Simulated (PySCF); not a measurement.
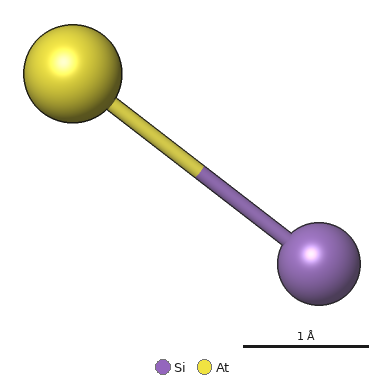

A diatomic species, drawn at its r2SCAN0/cc-pVDZ(-PP) (UKS) bond length. State: neutral, doublet. Singly occupied orbitals: π↑. Program: PySCF 2.14.0; Si cc-pV(D+d)Z, At cc-pVDZ-PP with ECP60; scalar-relativistic core potentials.

Give the equilibrium distance, the harmonic wavenumber and the dissociation energy to ground-configuration atoms with CCSD(T)/cc-pVDZ(-PP) (UHF); CCSD/cc-pVDZ(-PP) (UHF); HF/cc-pVDZ(-PP) (UHF); M06-L/cc-pVDZ(-PP) (UKS); PBE/cc-pVDZ(-PP) (UKS); PBE0/cc-pVDZ(-PP) (UKS); PW91/cc-pVDZ(-PP) (UKS); SCS-MP2/cc-pVDZ(-PP) (UHF); r2SCAN/cc-pVDZ(-PP) (UKS); r2SCAN0/cc-pVDZ(-PP) (UKS).

The species is SiAt.

```csv
level,r_e (Å),ω_e (cm⁻¹),D_e (eV)
CCSD(T)/cc-pVDZ(-PP) (UHF),2.579,324,2.53
CCSD/cc-pVDZ(-PP) (UHF),2.577,325,2.42
HF/cc-pVDZ(-PP) (UHF),2.588,319,1.63
M06-L/cc-pVDZ(-PP) (UKS),2.566,324,3.15
PBE/cc-pVDZ(-PP) (UKS),2.572,322,3.20
PBE0/cc-pVDZ(-PP) (UKS),2.551,333,3.01
PW91/cc-pVDZ(-PP) (UKS),2.572,321,3.22
SCS-MP2/cc-pVDZ(-PP) (UHF),2.574,326,2.48
r2SCAN/cc-pVDZ(-PP) (UKS),2.561,328,3.02
r2SCAN0/cc-pVDZ(-PP) (UKS),2.548,336,2.88
```
